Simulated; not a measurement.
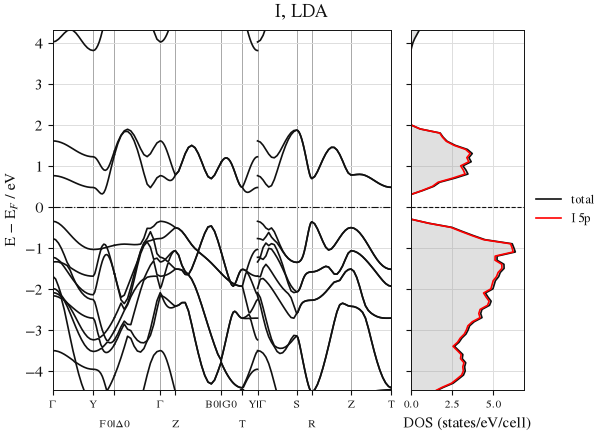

Figure made from data computed with an electronic-structure code.

Band structure and density of states. Energies are counted from the Fermi level. The partial curves are projected on Löwdin-orthogonalised atomic shells.

Input of the run:

```
crystal:
  lattice:
    - [3.566939931, -2.1563844885, 0.0]
    - [3.566939931, 2.1563844885, 0.0]
    - [0.0, 0.0, 9.5408422611]
  atoms:
    - { symbol: I, position: [0.8211884019, 0.1788115981, 0.1230755329] }
    - { symbol: I, position: [0.1788115981, 0.8211884019, 0.8769244671] }
    - { symbol: I, position: [0.3211884019, 0.6788115981, 0.3769244671] }
    - { symbol: I, position: [0.6788115981, 0.3211884019, 0.6230755329] }
basis:
  ecutwfc: 600
  ecutrho_ratio: 5
kpoints:
  mp_grid: { grid: [12, 12, 6] }
  band_path:
    path:
      - [[0.0, 0.0, 0.0], [0.5, 0.5, 0.0], [0.34136941, 0.65863059, 0.0]]
      - [[-0.34136941, 0.34136941, 0.0], [0.0, 0.0, 0.0], [0.0, 0.0, 0.5], [-0.34136941, 0.34136941, 0.5]]
      - [[0.34136941, 0.65863059, 0.5], [0.5, 0.5, 0.5], [0.5, 0.5, 0.0]]
      - [[0.0, 0.0, 0.0], [0.0, 0.5, 0.0], [0.0, 0.5, 0.5], [0.0, 0.0, 0.5], [0.5, 0.5, 0.5]]
    npoints: 14
hamiltonian:
  xc: lda
scf:
  occupations: { method: gaussian, width: 0.05 }
output:
  forces: true
  stress: true
  eigenvalues: true
  populations: true
  dos: { projected: true, de: 0.02, nscf_kmesh: { grid: [18, 18, 9] } }
  bader: true
```

> What does the band structure say about the gap?

A semiconductor. The gap along this path is 0.67 eV and indirect, from the valence-band top at Γ to the conduction-band bottom between Y and F0; the smallest direct gap is 0.99 eV, between Δ0 and Γ.

> How much do the top valence band and the lowest conduction band disperse along the path?

The top valence band spans 1.5 eV and the lowest conduction band 1.6 eV.

> What is the character of the states on either side of the gap?

By projected weight, the top eV of the valence band is I 5p almost alone; the bottom eV of the conduction band is I 5p almost alone.

Spin-orbit coupling is left out, which matters for I.

The LDA single point behind this (4 atoms in its input) took 94 s on 4 threads (processor not recorded). The program was a development build.
